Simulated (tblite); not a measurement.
# Geometry relaxation of C₄H₈O₄Si₂ (part 1 of 2)

System: C₄H₈O₄Si₂.
Method: GFN2-xTB geometry optimisation, gas phase (tblite 0.8.0).

It belongs to a series of runs on one base structure; here: H on C replaced by OCOCH3.

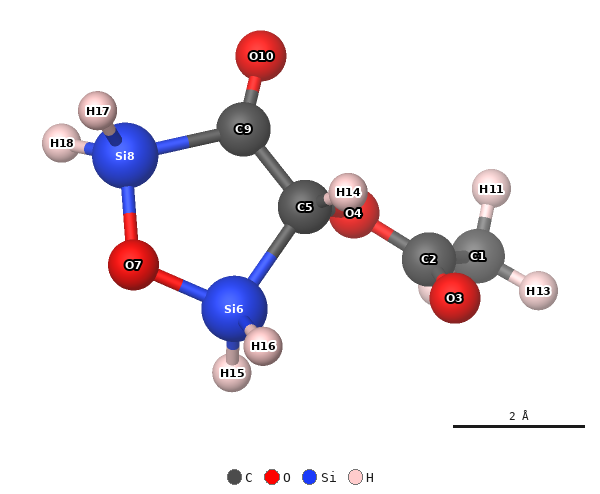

*The structure as given in the input (ball-and-stick view, seen at a tilt; atoms are numbered from 1 in the order of the input).*

Bond lengths as drawn: C–C 1.51 to 1.53 Å, C–H 1.08 to 1.10 Å, C–O 1.22 to 1.45 Å, C–Si 1.92 to 1.96 Å, H–Si 1.47 to 1.49 Å and O–Si 1.70 to 1.71 Å.

The input
```
{"job": {"kind": "relax", "xc": "GFN2-xTB", "basis": "xTB"}, "charge": 0, "multiplicity": 1}
C      3.295800     0.203600     0.036700
C      1.995300    -0.497100    -0.261400
O      1.908700    -1.529900    -0.907200
O      0.956000     0.174700     0.299500
C     -0.333700    -0.461800     0.151000
Si    -1.221100    -0.247300    -1.586700
O     -2.726300     0.411200    -1.147400
Si    -2.948000     0.713400     0.523400
C     -1.246200     0.143800     1.217300
O     -1.010300     0.301500     2.408000
H      3.430000     0.282600     1.116200
H      3.271800     1.194600    -0.420400
H      4.113100    -0.365000    -0.373700
H     -0.263800    -1.534600     0.361500
H     -0.497300     0.744500    -2.428900
H     -1.432800    -1.551100    -2.241800
H     -4.078500    -0.129600     1.005700
H     -3.221400     2.152700     0.710000
```

The first line tells a small driver script what to run in tblite; the rest is the geometry in Å.

Machine: 1 CPU thread, shared host.

Launch command:
```bash
OMP_NUM_THREADS=1 python <driver script> task.json out
```

What the program printed
```
step      E/eV     max force
  0    -882.76078    1.998
  1    -882.91182    1.512
  2    -883.00922    0.961
  3    -883.03968    0.557
  4    -883.06467    0.264
  5    -883.07258    0.370
  6    -883.08244    0.246
  7    -883.08959    0.207
  8    -883.09648    0.171
  9    -883.10179    0.190
 10    -883.10629    0.160
 11    -883.10936    0.118
 12    -883.11185    0.131
 13    -883.11368    0.109
 14    -883.11503    0.065
 15    -883.11611    0.080
 16    -883.11719    0.095
 17    -883.11830    0.084
 18    -883.11942    0.078
 19    -883.12065    0.095
 20    -883.12220    0.099
 21    -883.12415    0.108
 22    -883.12651    0.119
 23    -883.12956    0.145
 24    -883.13410    0.169
 25    -883.14167    0.222
 26    -883.15338    0.480
 27    -883.17066    0.452
 28    -883.19527    0.813
 29    -883.17971    1.649
 30    -883.22602    1.430
 31    -883.23650    0.921
 32    -883.29133    0.326
 33    -883.31455    0.427
 34    -883.33429    0.624
 35    -883.35092    0.245
 36    -883.36145    0.263
 37    -883.38150    0.317
 38    -883.39931    0.426
 39    -883.41379    0.429
 40    -883.42234    0.323
 41    -883.43227    0.282
 42    -883.44015    0.192
 43    -883.44822    0.168
 44    -883.45047    0.154
 45    -883.45636    0.136
 46    -883.45971    0.144
 47    -883.46302    0.163
 48    -883.46573    0.179
 49    -883.46971    0.216
 50    -883.47464    0.249
 51    -883.47975    0.214
 52    -883.48402    0.190
 53    -883.48777    0.199
 54    -883.49146    0.167
 55    -883.49500    0.230
 56    -883.49961    0.209
 57    -883.50510    0.196
 58    -883.50953    0.212
 59    -883.51319    0.184
 60    -883.51683    0.152
 61    -883.51966    0.163
 62    -883.52206    0.174
 63    -883.52458    0.157
 64    -883.52693    0.122
 65    -883.52861    0.086
 66    -883.52971    0.081
 67    -883.53063    0.083
 68    -883.53154    0.072
 69    -883.53243    0.081
 70    -883.53317    0.086
 71    -883.53380    0.073
 72    -883.53431    0.061
 73    -883.53474    0.060
 74    -883.53518    0.065
 75    -883.53576    0.062
 76    -883.53660    0.068
 77    -883.53773    0.081
 78    -883.53890    0.072
 79    -883.53977    0.079
 80    -883.54029    0.073
 81    -883.54072    0.103
 82    -883.54114    0.056
 83    -883.54163    0.053
 84    -883.54200    0.040
 85    -883.54223    0.036
 86    -883.54245    0.032
 87    -883.54270    0.041
 88    -883.54299    0.041
 89    -883.54320    0.034
 90    -883.54331    0.028
 91    -883.54337    0.029
 92    -883.54347    0.031
 93    -883.54365    0.039
 94    -883.54392    0.047
 95    -883.54417    0.033
 96    -883.54433    0.026
 97    -883.54442    0.027
 98    -883.54450    0.028
 99    -883.54463    0.031
100    -883.54476    0.027
101    -883.54487    0.026
102    -883.54492    0.026
103    -883.54496    0.022
104    -883.54500    0.015
105    -883.54503    0.012
106    -883.54506    0.009
```

Trajectory as extended XYZ (Å, eV, eV/Å), 12 of the 107 frames kept, from step=0 to step=106
```
18
Properties=species:S:1:pos:R:3:forces:R:3 step=0 energy=-882.76078
C     3.2958    0.2036    0.0367   -0.2350   0.1280   0.0470
C     1.9953   -0.4971   -0.2614   -0.2320  -0.5140  -0.1900
O     1.9087   -1.5299   -0.9072   -0.3960   1.3450   0.8500
O     0.9560    0.1747    0.2995    0.3400  -1.3670  -0.8450
C    -0.3337   -0.4618    0.1510   -0.2730   0.6420   0.0500
Si   -1.2211   -0.2473   -1.5867   -0.3680   0.5170  -0.0680
O    -2.7263    0.4112   -1.1474    1.4430  -0.4440   1.3080
Si   -2.9480    0.7134    0.5234   -0.7640  -0.0990  -1.1650
C    -1.2462    0.1438    1.2173   -0.7180   0.3510   1.0860
O    -1.0103    0.3015    2.4080    0.4940  -0.3750  -1.3460
H     3.4300    0.2826    1.1162   -0.1010   0.1670  -0.1340
H     3.2718    1.1946   -0.4204    0.0310  -0.0730   0.2200
H     4.1131   -0.3650   -0.3737    0.2070  -0.1720  -0.1820
H    -0.2638   -1.5346    0.3615    0.2620  -0.0120   0.0680
H    -0.4973    0.7445   -2.4289   -0.3250  -0.3010   0.3880
H    -1.4328   -1.5511   -2.2418   -0.0580   0.3420   0.2530
H    -4.0785   -0.1296    1.0057    0.4970   0.2440  -0.2310
H    -3.2214    2.1527    0.7100    0.1940  -0.3810  -0.1100
18
Properties=species:S:1:pos:R:3:forces:R:3 step=10 energy=-883.10629
C     3.2697    0.1960    0.0332    0.0480   0.0210  -0.0080
C     1.9660   -0.4971   -0.2574   -0.0180  -0.0430  -0.0040
O     1.8330   -1.5087   -0.9000    0.0030   0.0250  -0.0450
O     0.9466    0.1518    0.2929   -0.0670   0.0010   0.0770
C    -0.3464   -0.4453    0.1484   -0.1160  -0.0060  -0.0260
Si   -1.1650   -0.2416   -1.5764   -0.0020  -0.0230   0.0120
O    -2.6071    0.3667   -1.0656   -0.0730   0.0270  -0.0210
Si   -2.9733    0.6991    0.4957    0.0570   0.0070   0.0490
C    -1.2665    0.1551    1.2243   -0.0590   0.0520   0.0870
O    -0.8989    0.2833    2.3644    0.0330   0.0520   0.0190
H     3.4024    0.3046    1.1058   -0.0440  -0.0520   0.0510
H     3.2618    1.1934   -0.3951   -0.0530   0.0540  -0.0690
H     4.0900   -0.3739   -0.3866    0.0420  -0.0620  -0.0320
H    -0.2651   -1.5167    0.3860    0.0790   0.0200  -0.0010
H    -0.5257    0.7783   -2.3963    0.0070  -0.0020   0.0500
H    -1.4739   -1.5189   -2.2046    0.0350   0.0440   0.0140
H    -4.0674   -0.1576    0.9447    0.0900   0.0270  -0.0920
H    -3.1890    2.1377    0.6485    0.0390  -0.1420  -0.0630
18
Properties=species:S:1:pos:R:3:forces:R:3 step=19 energy=-883.12065
C     3.2548    0.1894    0.0264    0.0460   0.0190  -0.0090
C     1.9486   -0.4937   -0.2645   -0.0150  -0.0110  -0.0060
O     1.8044   -1.4869   -0.9327   -0.0510   0.0220  -0.0370
O     0.9413    0.1479    0.3171   -0.0090  -0.0570   0.0040
C    -0.3515   -0.4480    0.1710   -0.0360  -0.0040   0.0200
Si   -1.1587   -0.2385   -1.5553    0.0300  -0.0070  -0.0260
O    -2.6079    0.3647   -1.0690    0.0160  -0.0120   0.0270
Si   -2.9609    0.6874    0.4951    0.0120  -0.0030   0.0420
C    -1.2609    0.1599    1.2505   -0.0310   0.0470  -0.0320
O    -0.8717    0.3294    2.3780   -0.0460   0.0250  -0.0280
H     3.3805    0.2895    1.1003   -0.0070   0.0050   0.0430
H     3.2408    1.1848   -0.4068   -0.0020   0.0650  -0.0200
H     4.0735   -0.3813   -0.3939    0.0560  -0.0640  -0.0430
H    -0.2513   -1.5196    0.3943   -0.0200  -0.0120   0.0460
H    -0.5172    0.7909   -2.3540    0.0610   0.0500  -0.0030
H    -1.4571   -1.5041   -2.1999    0.0250  -0.0470  -0.0160
H    -4.0493   -0.1886    0.8955   -0.0160  -0.0100   0.0150
H    -3.1662    2.1233    0.6096   -0.0140  -0.0090   0.0210
18
Properties=species:S:1:pos:R:3:forces:R:3 step=29 energy=-883.17971
C     3.1606    0.1039   -0.1037    0.6140   0.4260   0.3650
C     1.8144   -0.4391   -0.3742    0.5240   0.3000   0.7090
O     1.5230   -1.0966   -1.3292   -0.8410  -0.5920  -1.2890
O     0.9893   -0.1001    0.5814   -0.4260   0.0100   0.1660
C    -0.3678   -0.4835    0.3616   -0.0940  -0.3580   0.4290
Si   -0.9087   -0.2504   -1.4730   -0.0450  -0.1210   0.7100
O    -2.4522    0.2321   -1.0866   -0.1270   0.0980  -0.1390
Si   -2.9810    0.5813    0.4135    0.4500  -0.0210   0.0420
C    -1.2948    0.2795    1.3061   -0.2210  -0.1490  -1.2050
O    -0.9109    0.7645    2.3255    0.2860   0.3990   1.0250
H     3.3002    0.1811    0.9513    0.0490   0.0540   0.8400
H     3.2441    1.1010   -0.4906   -0.1530   0.5760  -0.3410
H     3.9780   -0.4479   -0.5060    0.3040  -0.6770  -0.5180
H    -0.4849   -1.5271    0.7234    0.0410   0.1410  -0.4000
H    -0.2307    0.9213   -1.9948   -0.0150   0.0570  -0.1580
H    -1.1327   -1.4727   -2.1997    0.0680  -0.1260  -0.1530
H    -4.0250   -0.3360    0.7757   -0.2630  -0.2470   0.0370
H    -3.2296    1.9948    0.5811   -0.1530   0.2300  -0.1210
18
Properties=species:S:1:pos:R:3:forces:R:3 step=39 energy=-883.41379
C     3.1758    0.0802   -0.1234    0.0290   0.0470   0.1110
C     1.7775   -0.3893   -0.3473    0.0800  -0.1510  -0.0360
O     1.3557   -0.7887   -1.4196    0.0080   0.0160  -0.2430
O     1.0226   -0.2911    0.7073    0.0060   0.0820   0.1920
C    -0.3630   -0.5308    0.4699   -0.0570   0.1110  -0.0400
Si   -0.8148   -0.2748   -1.3835    0.0590   0.0400  -0.1180
O    -2.3891    0.1969   -1.0875   -0.0730  -0.0580  -0.0430
Si   -2.9458    0.5583    0.3902   -0.1100   0.0300  -0.0130
C    -1.2539    0.3639    1.3007   -0.1430  -0.2100   0.3460
O    -0.8991    0.9160    2.3169    0.0550   0.0210  -0.2040
H     3.3436    0.1595    0.9450    0.1840  -0.0790   0.0510
H     3.2376    1.0798   -0.5507    0.1050  -0.0010  -0.0870
H     3.9029   -0.5636   -0.6145   -0.0890   0.0650   0.0690
H    -0.5830   -1.5617    0.7588   -0.0960  -0.0750   0.0430
H    -0.2301    0.9536   -1.9002   -0.1120   0.1130  -0.1030
H    -1.0004   -1.4605   -2.1957    0.0170  -0.0130   0.0770
H    -4.0018   -0.3948    0.7184    0.1480  -0.0070   0.0580
H    -3.3436    1.9533    0.4770   -0.0110   0.0670  -0.0590
18
Properties=species:S:1:pos:R:3:forces:R:3 step=48 energy=-883.46573
C     3.1926    0.0650   -0.0999    0.0150   0.0110   0.0010
C     1.7702   -0.3508   -0.3149    0.0310  -0.1710  -0.0430
O     1.3461   -0.6313   -1.4297   -0.0230   0.1110  -0.0040
O     1.0131   -0.3572    0.7431    0.0340   0.0280   0.0270
C    -0.3838   -0.5523    0.4784    0.0420   0.0980   0.0040
Si   -0.7982   -0.2434   -1.3858   -0.0560  -0.0130  -0.0150
O    -2.3980    0.1641   -1.0869   -0.0230  -0.0130   0.0060
Si   -2.9508    0.5587    0.3811    0.0110  -0.0440   0.0290
C    -1.2623    0.3564    1.3115   -0.0150  -0.0210  -0.0060
O    -0.8740    0.9482    2.2914   -0.0120  -0.0010  -0.0850
H     3.4500    0.1286    0.9511   -0.0970  -0.0310   0.0570
H     3.2943    1.0462   -0.5611    0.0580   0.0570   0.0370
H     3.8714   -0.6058   -0.6195   -0.0440  -0.0670  -0.0030
H    -0.6522   -1.5849    0.7438    0.0530   0.1230  -0.0350
H    -0.3318    1.0077   -1.9700   -0.0290   0.0100   0.0150
H    -0.9573   -1.4675   -2.1416    0.0190  -0.0550  -0.0350
H    -3.9520   -0.4216    0.7723    0.0040  -0.0420   0.0510
H    -3.3860    1.9462    0.3987    0.0340   0.0180   0.0000
```

Time and hardware: the GFN2-xTB geometry optimisation behind this (18 atoms in its input) took 0.95 s of wall time on one thread of Intel Xeon 6975P-C, with a peak memory of 0.18 GiB. The machine was shared, so the time is rough.
